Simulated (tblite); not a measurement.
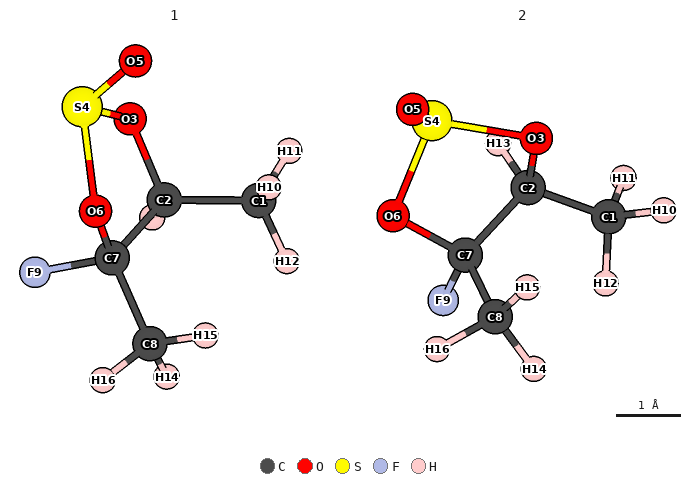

Two geometries of C4H7FO3S, drawn at one scale. One is the start of a relaxation, the other its converged end. Style: ball-and-stick. Shown from a free direction.

The calculation used GFN2-xTB geometry optimisation, gas phase (tblite). 

> Which of the two is the end point?

Structure 1 is the relaxed one. The atom that moves furthest after the best rigid fit is O3 (1.59 Å). Largest moves by element: O 1.59 Å, H 1.32 Å, F 1.29 Å, C 0.64 Å, S 0.23 Å. Among the contacts that change: S4–O5 1.523 → 1.426 Å, C2–C7 1.496 → 1.547 Å, C1–C2 1.473 → 1.523 Å, C8–H16 1.127 → 1.087 Å. Bond angles that change, for instance: C2–O3–S4 98.3° → 114.5°, S4–O6–C7 103.0° → 111.8°, O3–S4–O6 98.2° → 91.2°. Groups turn about C2–C7 by about 95°, C2–O3 by about 80°, O6–C7 by about 60°. After 146 geometry steps the energy has fallen by 1.081 eV. The run took 1.1 s on 1 thread of Arm Neoverse V1, on a shared host.
